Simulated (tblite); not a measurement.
**Run report: C3H10NSi2, geometry relaxation (part 1 of 3)**

C3H10NSi2, multiplicity 2, computed with GFN2-xTB geometry optimisation, gas phase (tblite 0.8.0).

It belongs to a series of runs on one base structure; here: H removed from Si.

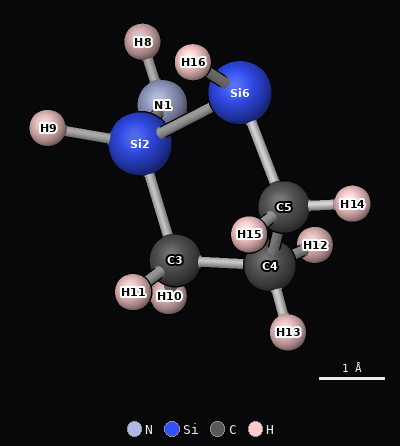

*The starting structure (ball-and-stick view, seen at a tilt; atoms are numbered from 1 in the order of the input).*

Bond lengths as drawn: C–C 1.54 Å, C–H 1.08 to 1.11 Å, C–Si 1.88 to 1.91 Å, H–N 1.01 to 1.02 Å, H–Si 1.47 to 1.48 Å, N–Si 1.72 Å and Si–Si 2.36 Å.

Input file
```
{"job": {"kind": "relax", "xc": "GFN2-xTB", "basis": "xTB"}, "charge": 0, "multiplicity": 2}
N      2.214300    -0.782100     0.979200
Si     1.314000     0.214200    -0.088800
C     -0.054000    -0.752600    -0.948200
C     -1.358800    -0.699800    -0.125200
C     -1.708700     0.740000     0.283100
Si    -0.200600     1.622100     1.058400
H      2.682400    -1.508100     0.451800
H      2.953100    -0.236700     1.430100
H      2.258400     0.884100    -1.001600
H      0.236400    -1.787200    -1.124100
H     -0.248900    -0.290300    -1.931300
H     -1.241000    -1.321300     0.790300
H     -2.188900    -1.145400    -0.678000
H     -2.540400     0.752400     0.978700
H     -2.013600     1.314300    -0.612200
H     -0.111200     3.005300     0.526300
```

The first line tells a small driver script what to run in tblite; the rest is the geometry in Å.

Launched with:
```bash
OMP_NUM_THREADS=1 python <driver script> task.json out
```

Output
```
step      E/eV     max force
  0    -485.28985    1.612
  1    -485.36378    0.823
  2    -485.40322    0.413
  3    -485.41751    0.433
  4    -485.43564    0.516
  5    -485.45318    0.429
  6    -485.47217    0.421
  7    -485.48921    0.338
  8    -485.49973    0.219
  9    -485.50518    0.167
 10    -485.50897    0.170
 11    -485.51226    0.146
 12    -485.51612    0.157
 13    -485.52115    0.195
 14    -485.52664    0.200
 15    -485.53110    0.140
 16    -485.53405    0.132
 17    -485.53653    0.127
 18    -485.53931    0.158
 19    -485.54235    0.147
 20    -485.54540    0.143
 21    -485.54824    0.132
 22    -485.55078    0.116
 23    -485.55278    0.092
 24    -485.55415    0.092
 25    -485.55507    0.085
 26    -485.55574    0.058
 27    -485.55625    0.064
 28    -485.55668    0.057
 29    -485.55704    0.039
 30    -485.55734    0.037
 31    -485.55755    0.036
 32    -485.55772    0.039
 33    -485.55787    0.033
 34    -485.55800    0.025
 35    -485.55811    0.020
 36    -485.55818    0.019
 37    -485.55826    0.023
 38    -485.55833    0.022
 39    -485.55839    0.015
 40    -485.55843    0.013
 41    -485.55846    0.014
 42    -485.55849    0.014
 43    -485.55853    0.014
 44    -485.55856    0.011
 45    -485.55858    0.010
```

Trajectory as extended XYZ (Å, eV, eV/Å), 46 frames, from step=0 to step=45
```
16
Properties=species:S:1:pos:R:3:forces:R:3 step=0 energy=-485.28985
N     2.2143   -0.7821    0.9792    0.9260  -0.0030   0.2310
Si    1.3140    0.2142   -0.0888   -0.6330   1.4300   0.3910
C    -0.0540   -0.7526   -0.9482   -0.5840   0.0070  -0.3230
C    -1.3588   -0.6998   -0.1252    0.3960  -0.0160   0.5520
C    -1.7087    0.7400    0.2831   -0.0640   0.2130  -0.3950
Si   -0.2006    1.6221    1.0584    0.9430  -0.5820  -0.5310
H     2.6824   -1.5081    0.4518    0.0230  -0.2650   0.2970
H     2.9531   -0.2367    1.4301   -0.3790  -0.4450   0.0440
H     2.2584    0.8841   -1.0016   -0.1020  -0.0450  -0.3010
H     0.2364   -1.7872   -1.1241   -0.1250  -0.0490  -0.0580
H    -0.2489   -0.2903   -1.9313    0.0590  -0.2170   0.2900
H    -1.2410   -1.3213    0.7903    0.0730   0.3700  -0.3980
H    -2.1889   -1.1454   -0.6780    0.0180   0.0450  -0.1560
H    -2.5404    0.7524    0.9787   -0.3310  -0.1470  -0.0750
H    -2.0136    1.3143   -0.6122   -0.0210  -0.2910   0.2830
H    -0.1112    3.0053    0.5263   -0.1980  -0.0060   0.1480
16
Properties=species:S:1:pos:R:3:forces:R:3 step=1 energy=-485.36378
N     2.2275   -0.7822    0.9825   -0.0580   0.1020  -0.3230
Si    1.3049    0.2347   -0.0832   -0.1810   0.6610   0.4370
C    -0.0623   -0.7525   -0.9528   -0.1570  -0.0200   0.0730
C    -1.3532   -0.7000   -0.1173   -0.0170   0.1090  -0.0370
C    -1.7096    0.7430    0.2775   -0.0180   0.0190   0.0680
Si   -0.1871    1.6138    1.0508    0.6180  -0.3390  -0.4240
H     2.6827   -1.5119    0.4560    0.0910  -0.2950   0.2040
H     2.9476   -0.2431    1.4308    0.1600  -0.0980   0.3230
H     2.2569    0.8834   -1.0059   -0.1160  -0.0400  -0.2780
H     0.2346   -1.7879   -1.1249   -0.1220   0.0200  -0.0370
H    -0.2480   -0.2934   -1.9272   -0.0480  -0.1010   0.0380
H    -1.2400   -1.3160    0.7846    0.1310   0.1830  -0.0810
H    -2.1886   -1.1448   -0.6802    0.1550   0.1090   0.0010
H    -2.5452    0.7503    0.9777   -0.1760  -0.1130  -0.1650
H    -2.0139    1.3101   -0.6082   -0.0870  -0.1440   0.0270
H    -0.1140    3.0053    0.5284   -0.1750  -0.0510   0.1740
16
Properties=species:S:1:pos:R:3:forces:R:3 step=2 energy=-485.40322
N     2.2313   -0.7799    0.9766   -0.1400   0.2220  -0.3190
Si    1.2975    0.2572   -0.0713    0.2230  -0.0250   0.0220
C    -0.0690   -0.7529   -0.9530    0.1730   0.0800   0.2430
C    -1.3514   -0.6977   -0.1151   -0.1530   0.1400  -0.2180
C    -1.7104    0.7446    0.2768    0.0420  -0.0610   0.2210
Si   -0.1682    1.6031    1.0385    0.1130   0.0330  -0.1660
H     2.6848   -1.5199    0.4622    0.0330  -0.2010   0.1630
H     2.9491   -0.2477    1.4382    0.1370  -0.1190   0.2820
H     2.2538    0.8823   -1.0137   -0.1550  -0.0440  -0.2240
H     0.2312   -1.7878   -1.1260   -0.0990   0.0490   0.0050
H    -0.2488   -0.2968   -1.9247   -0.0880  -0.0270  -0.0770
H    -1.2367   -1.3099    0.7806    0.1370   0.0650   0.0920
H    -2.1851   -1.1421   -0.6810    0.1130   0.0940   0.0270
H    -2.5509    0.7469    0.9736   -0.0920  -0.0770  -0.1510
H    -2.0160    1.3054   -0.6060   -0.1010  -0.0420  -0.0900
H    -0.1190    3.0041    0.5331   -0.1430  -0.0870   0.1910
16
Properties=species:S:1:pos:R:3:forces:R:3 step=3 energy=-485.41751
N     2.2324   -0.7754    0.9704   -0.0070   0.1390  -0.2280
Si    1.2982    0.2653   -0.0676    0.3150  -0.2160  -0.2040
C    -0.0688   -0.7514   -0.9495    0.1940   0.1200   0.1370
C    -1.3526   -0.6948   -0.1170   -0.0440   0.0790  -0.0720
C    -1.7099    0.7445    0.2795    0.0200  -0.0060   0.1070
Si   -0.1598    1.5999    1.0315   -0.1050   0.1460  -0.0140
H     2.6859   -1.5259    0.4672   -0.0350  -0.1070   0.1750
H     2.9507   -0.2521    1.4449    0.0770  -0.1400   0.2360
H     2.2501    0.8811   -1.0202   -0.1440  -0.0300  -0.2230
H     0.2283   -1.7870   -1.1263   -0.0800   0.0620   0.0380
H    -0.2504   -0.2986   -1.9248   -0.0580  -0.0230  -0.0290
H    -1.2333   -1.3064    0.7803    0.1050   0.0660   0.0660
H    -2.1823   -1.1398   -0.6812    0.0340   0.0600  -0.0180
H    -2.5547    0.7445    0.9698   -0.0750  -0.0610  -0.1000
H    -2.0182    1.3028   -0.6064   -0.0690  -0.0360  -0.0460
H    -0.1232    3.0023    0.5379   -0.1290  -0.0530   0.1750
16
Properties=species:S:1:pos:R:3:forces:R:3 step=4 energy=-485.43564
N     2.2355   -0.7678    0.9590    0.2310   0.0160   0.0160
Si    1.3054    0.2714   -0.0682    0.2320  -0.2460  -0.3900
C    -0.0654   -0.7470   -0.9438    0.1110   0.1020  -0.0480
C    -1.3537   -0.6900   -0.1189    0.1340   0.0100   0.1100
C    -1.7093    0.7448    0.2836   -0.0360   0.0630  -0.0640
Si   -0.1518    1.5990    1.0231   -0.2520   0.1270   0.1290
H     2.6861   -1.5351    0.4775   -0.0860  -0.0460   0.1510
H     2.9534   -0.2610    1.4576   -0.0400  -0.1730   0.1440
H     2.2425    0.8792   -1.0331   -0.0850   0.0080  -0.2620
H     0.2232   -1.7847   -1.1257   -0.0420   0.0730   0.0780
H    -0.2532   -0.3015   -1.9247   -0.0030  -0.0070   0.0450
H    -1.2272   -1.3003    0.7806    0.0550   0.0610   0.0280
H    -2.1787   -1.1358   -0.6823   -0.0340   0.0210  -0.0590
H    -2.5611    0.7401    0.9635   -0.0510  -0.0370  -0.0240
H    -2.0222    1.2986   -0.6071   -0.0210  -0.0250   0.0150
H    -0.1310    2.9992    0.5475   -0.1130   0.0530   0.1320
16
Properties=species:S:1:pos:R:3:forces:R:3 step=5 energy=-485.45318
N     2.2429   -0.7594    0.9473    0.3410  -0.1160   0.1980
Si    1.3163    0.2744   -0.0752    0.0640  -0.1560  -0.3950
C    -0.0601   -0.7408   -0.9386   -0.0200   0.0370  -0.1950
C    -1.3523   -0.6846   -0.1194    0.2280  -0.0420   0.1990
C    -1.7094    0.7463    0.2869   -0.0850   0.0880  -0.1820
Si   -0.1472    1.5994    1.0161   -0.2660   0.0040   0.1970
H     2.6849   -1.5463    0.4911   -0.1040  -0.0190   0.1100
H     2.9559   -0.2736    1.4742   -0.0890  -0.1440   0.0840
H     2.2331    0.8773   -1.0523    0.0000   0.0510  -0.3190
H     0.2170   -1.7809   -1.1236    0.0090   0.0550   0.1030
H    -0.2562   -0.3047   -1.9238    0.0450   0.0290   0.0750
H    -1.2196   -1.2927    0.7815    0.0100   0.0400   0.0130
H    -2.1752   -1.1311   -0.6843   -0.0300   0.0050  -0.0500
H    -2.5689    0.7347    0.9562   -0.0180  -0.0110   0.0430
H    -2.0269    1.2936   -0.6077    0.0150   0.0080   0.0360
H    -0.1417    2.9973    0.5601   -0.1000   0.1720   0.0840
16
Properties=species:S:1:pos:R:3:forces:R:3 step=6 energy=-485.47217
N     2.2557   -0.7515    0.9362    0.2830  -0.1530   0.2720
Si    1.3296    0.2760   -0.0888   -0.0670  -0.0460  -0.2300
C    -0.0544   -0.7334   -0.9353   -0.1400  -0.0480  -0.2530
C    -1.3477   -0.6785   -0.1179    0.2040  -0.0670   0.1810
C    -1.7112    0.7491    0.2886   -0.1100   0.0590  -0.2160
Si   -0.1453    1.5986    1.0107   -0.1930  -0.1150   0.1960
H     2.6821   -1.5607    0.5089   -0.0860  -0.0310   0.0500
H     2.9583   -0.2903    1.4961   -0.0950  -0.0810   0.0360
H     2.2222    0.8762   -1.0814    0.0800   0.0770  -0.3560
H     0.2099   -1.7755   -1.1193    0.0720   0.0000   0.1010
H    -0.2591   -0.3076   -1.9221    0.0720   0.0830   0.0380
H    -1.2103   -1.2833    0.7835   -0.0220   0.0020   0.0240
H    -2.1705   -1.1251   -0.6869    0.0290  -0.0030   0.0050
H    -2.5783    0.7281    0.9481    0.0270   0.0180   0.0920
H    -2.0324    1.2882   -0.6084    0.0330   0.0640   0.0070
H    -0.1563    2.9985    0.5767   -0.0880   0.2420   0.0530
16
Properties=species:S:1:pos:R:3:forces:R:3 step=7 energy=-485.48921
N     2.2710   -0.7456    0.9286    0.0990  -0.1250   0.1830
Si    1.3421    0.2763   -0.1048   -0.0920   0.0410  -0.0080
C    -0.0509   -0.7274   -0.9355   -0.1660  -0.0990  -0.1870
C    -1.3409   -0.6733   -0.1149    0.0850  -0.0580   0.0870
C    -1.7147    0.7521    0.2876   -0.0850   0.0010  -0.1600
Si   -0.1464    1.5957    1.0083   -0.0810  -0.1340   0.1270
H     2.6783   -1.5761    0.5272   -0.0630  -0.0320   0.0110
H     2.9602   -0.3076    1.5191   -0.0600  -0.0020   0.0160
H     2.2130    0.8765   -1.1170    0.1010   0.0540  -0.3180
H     0.2043   -1.7704   -1.1133    0.1210  -0.0730   0.0670
H    -0.2610   -0.3085   -1.9207    0.0660   0.1270  -0.0500
H    -1.2012   -1.2744    0.7867   -0.0330  -0.0340   0.0440
H    -2.1645   -1.1189   -0.6887    0.0840  -0.0220   0.0710
H    -2.5868    0.7220    0.9415    0.0680   0.0420   0.1080
H    -2.0376    1.2846   -0.6099    0.0310   0.1160  -0.0500
H    -0.1725    3.0040    0.5943   -0.0730   0.1970   0.0600
16
Properties=species:S:1:pos:R:3:forces:R:3 step=8 energy=-485.49973
N     2.2820   -0.7436    0.9260   -0.0850  -0.0420   0.0550
Si    1.3501    0.2759   -0.1159   -0.0510   0.0850   0.1110
C    -0.0508   -0.7250   -0.9384   -0.0850  -0.0880  -0.0710
C    -1.3354   -0.6706   -0.1121   -0.0230  -0.0340  -0.0020
C    -1.7185    0.7538    0.2845   -0.0280  -0.0260  -0.0720
Si   -0.1493    1.5920    1.0093    0.0060  -0.0700   0.0370
H     2.6744   -1.5871    0.5400   -0.0350  -0.0400  -0.0100
H     2.9607   -0.3192    1.5355   -0.0270   0.0440   0.0080
H     2.2083    0.8775   -1.1474    0.0570  -0.0080  -0.2110
H     0.2029   -1.7684   -1.1080    0.1290  -0.1060   0.0190
H    -0.2612   -0.3064   -1.9212    0.0440   0.1220  -0.1040
H    -1.1955   -1.2692    0.7902   -0.0280  -0.0430   0.0490
H    -2.1586   -1.1151   -0.6883    0.0820  -0.0580   0.0970
H    -2.5910    0.7188    0.9390    0.0870   0.0540   0.0880
H    -2.0406    1.2846   -0.6123    0.0200   0.1260  -0.0800
H    -0.1850    3.0110    0.6078   -0.0610   0.0840   0.0870
16
Properties=species:S:1:pos:R:3:forces:R:3 step=9 energy=-485.50518
N     2.2858   -0.7438    0.9263   -0.1650   0.0060  -0.0230
Si    1.3533    0.2763   -0.1202   -0.0150   0.0940   0.1070
C    -0.0521   -0.7255   -0.9414    0.0110  -0.0470   0.0010
C    -1.3330   -0.6702   -0.1105   -0.0550  -0.0150  -0.0430
C    -1.7209    0.7542    0.2814    0.0190  -0.0150  -0.0140
Si   -0.1518    1.5895    1.0113    0.0450  -0.0060  -0.0250
H     2.6715   -1.5928    0.5457   -0.0280  -0.0250  -0.0080
H     2.9602   -0.3238    1.5431   -0.0180   0.0510  -0.0030
H     2.2073    0.8779   -1.1660    0.0010  -0.0640  -0.1070
H     0.2050   -1.7695   -1.1049    0.1060  -0.0810  -0.0160
H    -0.2604   -0.3029   -1.9235    0.0290   0.0760  -0.0860
H    -1.1935   -1.2677    0.7929   -0.0170  -0.0280   0.0360
H    -2.1545   -1.1147   -0.6863    0.0370  -0.0930   0.0830
H    -2.5911    0.7184    0.9398    0.0860   0.0550   0.0540
H    -2.0415    1.2873   -0.6150    0.0150   0.0970  -0.0650
H    -0.1920    3.0162    0.6160   -0.0520  -0.0050   0.1100
16
Properties=species:S:1:pos:R:3:forces:R:3 step=10 energy=-485.50897
N     2.2848   -0.7446    0.9275   -0.1610   0.0340  -0.0420
Si    1.3542    0.2780   -0.1207    0.0080   0.0730   0.0420
C    -0.0530   -0.7271   -0.9441    0.0790  -0.0020   0.0360
C    -1.3323   -0.6709   -0.1098   -0.0360  -0.0050  -0.0540
C    -1.7220    0.7543    0.2784    0.0510   0.0070   0.0120
Si   -0.1532    1.5881    1.0129    0.0520   0.0370  -0.0560
H     2.6691   -1.5956    0.5480   -0.0350   0.0050   0.0030
H     2.9589   -0.3248    1.5460   -0.0360   0.0320  -0.0280
H     2.2075    0.8769   -1.1778   -0.0460  -0.1030  -0.0260
H     0.2090   -1.7721   -1.1035    0.0720  -0.0220  -0.0370
H    -0.2589   -0.2990   -1.9265    0.0240   0.0110  -0.0280
H    -1.1934   -1.2680    0.7950   -0.0040  -0.0010   0.0130
H    -2.1519   -1.1170   -0.6834   -0.0150  -0.1140   0.0520
H    -2.5886    0.7199    0.9421    0.0770   0.0530   0.0170
H    -2.0412    1.2913   -0.6177    0.0150   0.0500  -0.0260
H    -0.1965    3.0195    0.6221   -0.0470  -0.0540   0.1220
16
Properties=species:S:1:pos:R:3:forces:R:3 step=11 energy=-485.51226
N     2.2807   -0.7453    0.9288   -0.1080   0.0360  -0.0320
Si    1.3539    0.2810   -0.1199    0.0210   0.0310  -0.0410
C    -0.0527   -0.7288   -0.9461    0.1020   0.0330   0.0450
C    -1.3322   -0.6721   -0.1100    0.0040  -0.0020  -0.0440
C    -1.7218    0.7546    0.2758    0.0680   0.0210   0.0130
Si   -0.1535    1.5876    1.0134    0.0400   0.0540  -0.0590
H     2.6665   -1.5967    0.5489   -0.0550   0.0450   0.0150
H     2.9566   -0.3241    1.5463   -0.0630   0.0080  -0.0510
H     2.2073    0.8740   -1.1863   -0.0730  -0.1210   0.0270
H     0.2141   -1.7748   -1.1033    0.0380   0.0440  -0.0460
H    -0.2568   -0.2956   -1.9292    0.0260  -0.0500   0.0370
H    -1.1940   -1.2686    0.7967    0.0110   0.0290  -0.0120
H    -2.1506   -1.1216   -0.6799   -0.0500  -0.1140   0.0190
H    -2.5846    0.7225    0.9449    0.0640   0.0480  -0.0140
H    -2.0402    1.2958   -0.6201    0.0180   0.0000   0.0190
H    -0.2003    3.0211    0.6287   -0.0430  -0.0630   0.1240
16
Properties=species:S:1:pos:R:3:forces:R:3 step=12 energy=-485.51612
N     2.2741   -0.7453    0.9297   -0.0340   0.0320  -0.0030
Si    1.3539    0.2856   -0.1198    0.0230  -0.0280  -0.1220
C    -0.0506   -0.7302   -0.9476    0.0810   0.0550   0.0420
C    -1.3319   -0.6734   -0.1110    0.0440  -0.0040  -0.0210
C    -1.7202    0.7553    0.2729    0.0730   0.0200   0.0000
Si   -0.1526    1.5878    1.0126    0.0220   0.0460  -0.0400
H     2.6622   -1.5973    0.5505   -0.0810   0.0800   0.0200
H     2.9525   -0.3235    1.5459   -0.0900  -0.0110  -0.0680
H     2.2055    0.8682   -1.1962   -0.0780  -0.1220   0.0600
H     0.2207   -1.7769   -1.1040    0.0090   0.1060  -0.0470
H    -0.2539   -0.2928   -1.9315    0.0280  -0.1020   0.0940
H    -1.1942   -1.2685    0.7983    0.0290   0.0590  -0.0370
H    -2.1498   -1.1292   -0.6756   -0.0600  -0.0880  -0.0110
H    -2.5787    0.7265    0.9477    0.0470   0.0400  -0.0410
H    -2.0388    1.3008   -0.6224    0.0230  -0.0480   0.0600
H    -0.2058    3.0219    0.6391   -0.0380  -0.0360   0.1150
16
Properties=species:S:1:pos:R:3:forces:R:3 step=13 energy=-485.52115
N     2.2654   -0.7439    0.9296    0.0370   0.0200   0.0290
Si    1.3553    0.2917   -0.1224    0.0090  -0.0900  -0.1730
C    -0.0463   -0.7306   -0.9484    0.0180   0.0570   0.0280
C    -1.3304   -0.6747   -0.1128    0.0690  -0.0100   0.0110
C    -1.7169    0.7566    0.2692    0.0640   0.0010  -0.0190
Si   -0.1502    1.5882    1.0102    0.0090   0.0140  -0.0050
H     2.6546   -1.5981    0.5546   -0.1070   0.1000   0.0110
H     2.9455   -0.3241    1.5461   -0.1020  -0.0090  -0.0670
H     2.2009    0.8579   -1.2114   -0.0540  -0.1030   0.0700
H     0.2294   -1.7773   -1.1055   -0.0130   0.1470  -0.0380
H    -0.2497   -0.2911   -1.9329    0.0270  -0.1330   0.1220
H    -1.1931   -1.2663    0.8000    0.0520   0.0800  -0.0530
H    -2.1491   -1.1403   -0.6699   -0.0350  -0.0320  -0.0350
H    -2.5707    0.7320    0.9499    0.0280   0.0260  -0.0610
H    -2.0370    1.3062   -0.6247    0.0290  -0.0900   0.0850
H    -0.2154    3.0227    0.6569   -0.0310   0.0220   0.0950
16
Properties=species:S:1:pos:R:3:forces:R:3 step=14 energy=-485.52664
N     2.2565   -0.7409    0.9284    0.0640   0.0110   0.0480
Si    1.3583    0.2975   -0.1293   -0.0210  -0.1240  -0.1560
C    -0.0407   -0.7294   -0.9482   -0.0650   0.0310   0.0070
C    -1.3275   -0.6755   -0.1150    0.0630  -0.0140   0.0390
C    -1.7120    0.7580    0.2649    0.0440  -0.0280  -0.0270
Si   -0.1464    1.5885    1.0063    0.0130  -0.0250   0.0290
H     2.6434   -1.5991    0.5615   -0.1170   0.0840  -0.0160
H     2.9362   -0.3265    1.5479   -0.0860   0.0210  -0.0420
H     2.1934    0.8439   -1.2315   -0.0010  -0.0690   0.0530
H     0.2386   -1.7747   -1.1075   -0.0190   0.1360  -0.0220
H    -0.2447   -0.2918   -1.9325    0.0140  -0.1220   0.0950
H    -1.1896   -1.2614    0.8015    0.0740   0.0770  -0.0440
H    -2.1476   -1.1529   -0.6638    0.0170   0.0410  -0.0450
H    -2.5617    0.7383    0.9504    0.0070   0.0080  -0.0640
H    -2.0350    1.3104   -0.6261    0.0340  -0.1070   0.0730
H    -0.2289    3.0245    0.6816   -0.0220   0.0810   0.0720
```

Run time: the GFN2-xTB geometry optimisation behind this (16 atoms in its input) needed 0.31 s of wall time on one thread of Arm Neoverse V1, with a peak memory of 0.18 GiB. The host was shared with other jobs.
